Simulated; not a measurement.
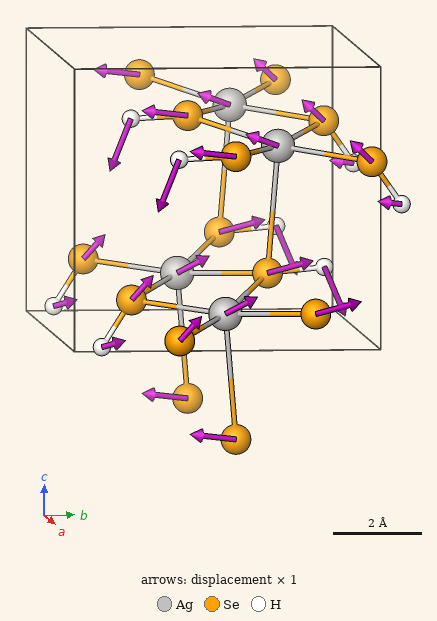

A relaxation of crystalline AgH$_{2}$Se$_{2}$ (a generated structure, set up in Cmc2_1). The starting structure is drawn; purple arrows show the displacements (the part carried along by the change of the cell is left out), at their true length.

A ball-and-stick model of the cell of the calculation, repeated 2 × 1 × 1 with one cell outlined, seen slightly off an axis.

The start is a swapped structure.

Method: DFT, PAW plane waves, LDA. Settings: plane-wave cutoff 420 eV; k-point mesh 6 × 6 × 3; occupations gaussian; smearing width 0.2328 eV; no spin polarisation; cell and atoms relaxed; force threshold 0.03 eV/Å; at most 40 steps.

Describe the change and its energy.

Answer. Over 20 accepted moves (23 points after the start) the energy falls by 240 meV per atom. With the target pressure of 5 GPa, the enthalpy E + pV changes by −347 meV per atom. The largest force component goes from 6.3 to 0.00096 eV/Å. Pressure: 11.29 GPa at the start and 5.00 GPa at the end. The line search rejected the trial step at point 16 of the run, counted from 0. At 2 points the geometry stayed and the basis and grid were re-selected for the new cell (energy shift of 0.8 meV per atom at most each time). The largest moves relative to the cell, 1.32 Å, are those of H atoms. Largest moves by element: H 1.32 Å, Se 1.13 Å, Ag 0.86 Å. Cell: a 3.755 → 3.871 Å (+3.1 %), b 7.004 → 6.098 Å (−12.9 %), c 6.697 → 6.054 Å (−9.6 %), γ 74.5° → 71.5°. Volume −20.1 %. Among the contacts that change: Ag–Se 4.863 → 3.300 Å, Se–Se 3.985 → 3.098 Å, Ag–Se 3.002 → 3.301 Å, H–Se 1.276 → 1.504 Å. Bond angles that change, for instance: Ag–Se–H 129.9° → 100.1°, Ag–Se–H 112.1° → 100.1°. The space group (tolerance 0.01 Å) goes from Cmc2_1 (No. 36) to Fmm2 (No. 42). The run took about 7 core-minutes on a shared host.
